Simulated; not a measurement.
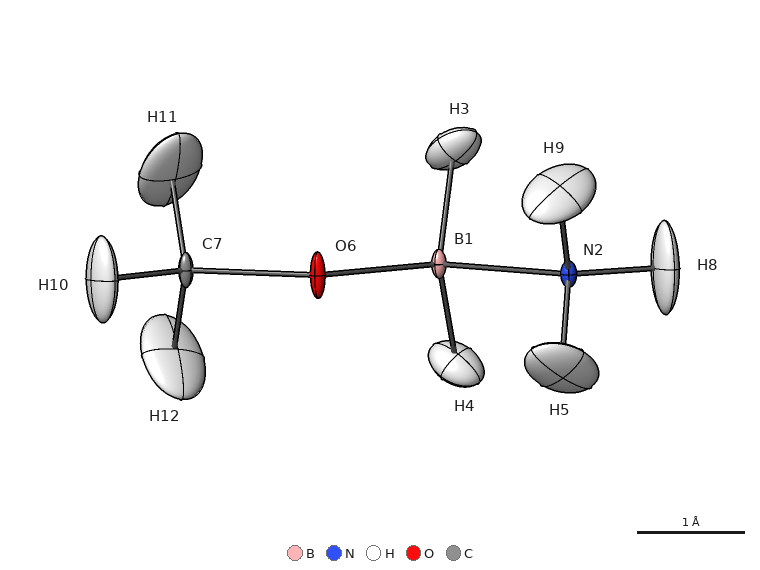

Displacement ellipsoids at the 50 % level, from the internal vibrations of the free molecule (harmonic, no overall translation or rotation; no half-axis is drawn under 0.075 Å). Vibrations computed with RKS PBE0-D4/def2-TZVP. Temperature: 200 K.

List U_eq and the three principal root-mean-square amplitudes for each kind of atom.

| atom | U_eq (Å²) | rms amplitudes (Å) |
| --- | --- | --- |
| B1 | 0.0040 | 0.039, 0.051, 0.088 |
| N2 | 0.0032 | 0.030, 0.044, 0.081 |
| H3, H4 | 0.0219 | 0.097, 0.141, 0.191 |
| H5, H9 | 0.0366 | 0.084, 0.186, 0.261 |
| O6 | 0.0078 | 0.032, 0.047, 0.142 |
| C7 | 0.0049 | 0.036, 0.044, 0.107 |
| H8 | 0.0369 | 0.078, 0.150, 0.287 |
| H10 | 0.0318 | 0.081, 0.136, 0.265 |
| H11, H12 | 0.0496 | 0.083, 0.207, 0.315 |

Run time: the PBE0-D4/def2-TZVP vibrational analysis behind this (12 atoms in its input) took 3.9 min of wall time on 4 threads of Intel Xeon at 2.5 GHz. The host was shared with other jobs. The program was a development build.
